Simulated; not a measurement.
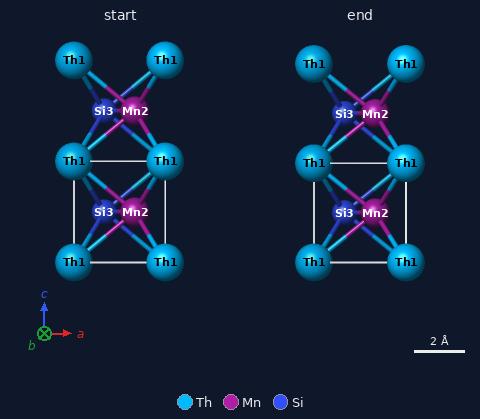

The structure of crystalline ThMnSi (built on the BaPtSb type) (coarse preliminary run) before (left) and after (right) a relaxation, at one scale.

The picture is a ball-and-stick view of the cell of the calculation, repeated 1 × 1 × 2 with one cell outlined, seen along the b axis.

Case: volume 20.793 Å^3/atom.

Theory: DFT PBEsol, scalar-relativistic, plane waves, PAW.

The input:
```yaml
crystal:
  lattice:
    - [4.2192134987, 1.0e-10, 0.0]
    - [-2.1096067494, 3.6539460738, 0.0]
    - [0.0, 0.0, 4.0461429217]
  atoms:
    - { symbol: Th, position: [0.0, 0.0, 0.0] }
    - { symbol: Mn, position: [0.6666666667, 0.3333333333, 0.5], spin: 3.17 }
    - { symbol: Si, position: [0.3333333333, 0.6666666667, 0.5] }
basis:
  ecutwfc: 420
  ecutrho_ratio: 4
kpoints:
  mp_grid: { grid: [6, 6, 4] }
hamiltonian:
  xc: pbesol
scf:
  occupations: { method: gaussian, width: 0.05 }
output:
  forces: true
  stress: true
  eigenvalues: true
  populations: true
magnetization:
  spin_polarized: true
relax:
  f_tol: 0.04
  max_steps: 40
  cell: { stress_tol: 0.4, fix: [volume] }
```

Run as
```bash
dft run input.yaml --threads 4 --pin off --max-ram 4096MiB --backend cpu --events-out ev --progress --plain --runs-dir out
```

> Describe what moved and what it gained.

No atom moves by more than 0.005 Å relative to the cell. The drawn cell changes at constant volume: a = b 4.219 → 4.256 Å (+0.9 %), c 4.046 → 3.976 Å (−1.7 %). Near-neighbour distances that change, for instance: Mn2–Si3 2.436 → 2.457 Å, Th1–Mn2 3.167 → 3.161 Å, Th1–Si3 3.167 → 3.161 Å. The space group stays P-6m2 (No. 187). After 2 accepted moves (3 points after the start) the energy has fallen by 1.5 meV per atom. All forces vanish by symmetry, so only the cell relaxes. The pressure goes from −3.47 to −4.33 GPa. The SCF was repeated once at an unchanged geometry on a basis and grid sized afresh for the cell, which shifted the energy by less than 0.05 meV per atom at most.

Limits of the set-up: the k-point mesh is coarse for a cell with partly filled bands.

Run time: the PBEsol fixed-volume relaxation behind this (3 atoms in its input) took 9.7 s (wall time) on 4 threads of Arm Neoverse V2, with a peak memory of 0.46 GiB. The host was shared with other jobs. The program was a development build.
